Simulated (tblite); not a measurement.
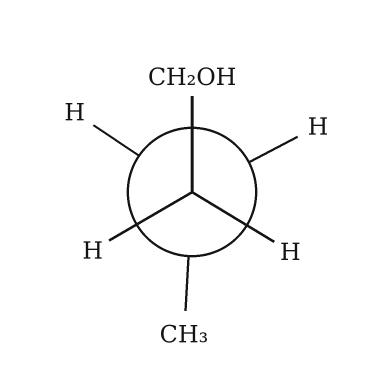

A Newman projection along the C–C bond, carbon in front; angles are drawn as computed, but eclipsed bonds slightly apart. Computed geometry: GFN2-xTB optimisation. A GFN2-xTB frequency run at this geometry shows a minimum.

Which molecule is it?

C4H10O, CCCCO

What is the torsion angle from the front CH2OH to the back CH3? The sign is positive where the front bond must turn clockwise to cover the back bond.

−177°, antiperiplanar (anti). The conformation about this bond is staggered.
